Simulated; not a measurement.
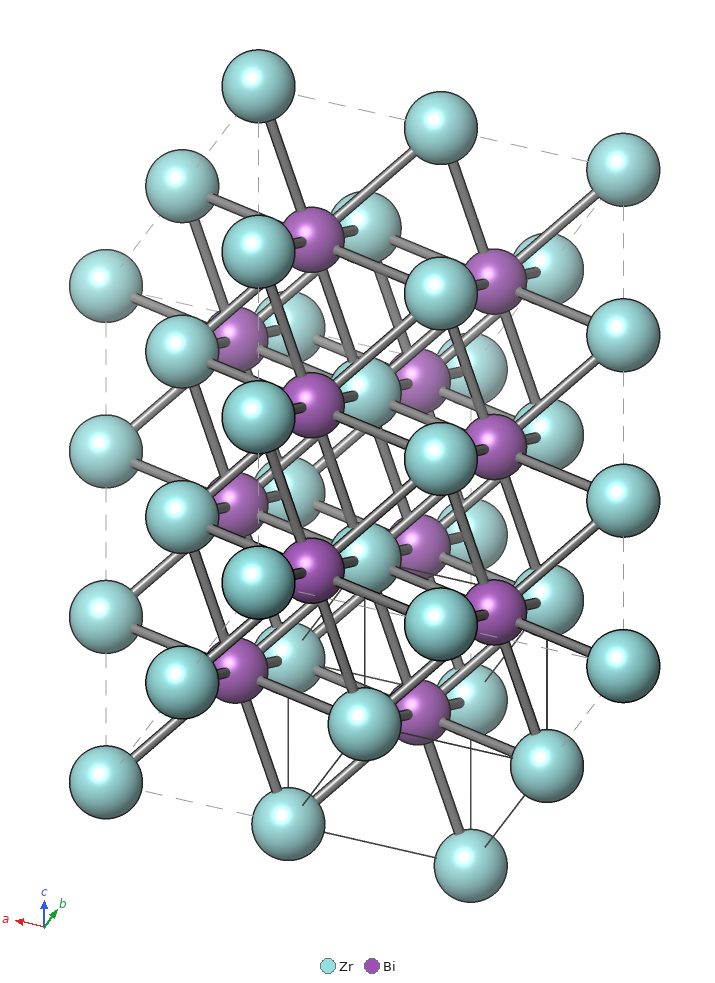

Ball-and-stick representation of a periodic structure, projected from a general direction. The picture spans 2×2×3 cells, one simulation cell being drawn with solid lines.

Input used:
```yaml
crystal:
  lattice:
    - [3.5904501041, 0.0, 0.0]
    - [0.0, 3.5904501041, 0.0]
    - [0.0, 0.0, 3.5904501041]
  atoms:
    - { symbol: Zr, position: [0.0, 0.0, 0.0] }
    - { symbol: Bi, position: [0.5, 0.5, 0.5] }
basis:
  ecutwfc: 420
  ecutrho_ratio: 4
kpoints:
  mp_grid: { grid: [10, 10, 10] }
hamiltonian:
  xc: pbesol
scf:
  occupations: { method: gaussian, width: 0.05 }
output:
  forces: true
  stress: true
  eigenvalues: true
```
Run as:
```sh
dft run input.yaml --threads 4 --pin off --max-ram 8192MiB --backend cpu --events-out ev --progress --plain --runs-dir out
```

Computed with DFT PBEsol, scalar-relativistic, plane waves, PAW. Settings: plane waves up to 420 eV, 10×10×10 k-mesh, Gaussian smearing of 0.05 eV, no spin polarisation.

### Classify it as metallic or gapped, with the value.

A metal: bands cross the Fermi level.

### State the hydrostatic pressure.

The computed pressure is 1.2 GPa (compressed: it would expand).

The cell started as a structure type filled with these elements by a generator (whether the compound takes this form wasn't checked). The cell was then strained or its atoms displaced on purpose. The program was used for an electronic-structure calculation on it.

Cost: the PBEsol single point behind this (2 atoms in its input) took 0.85 s (wall time) on 4 threads of Arm Neoverse V1, with a peak memory of 0.37 GiB. The host was shared with other jobs. The program was a development build.
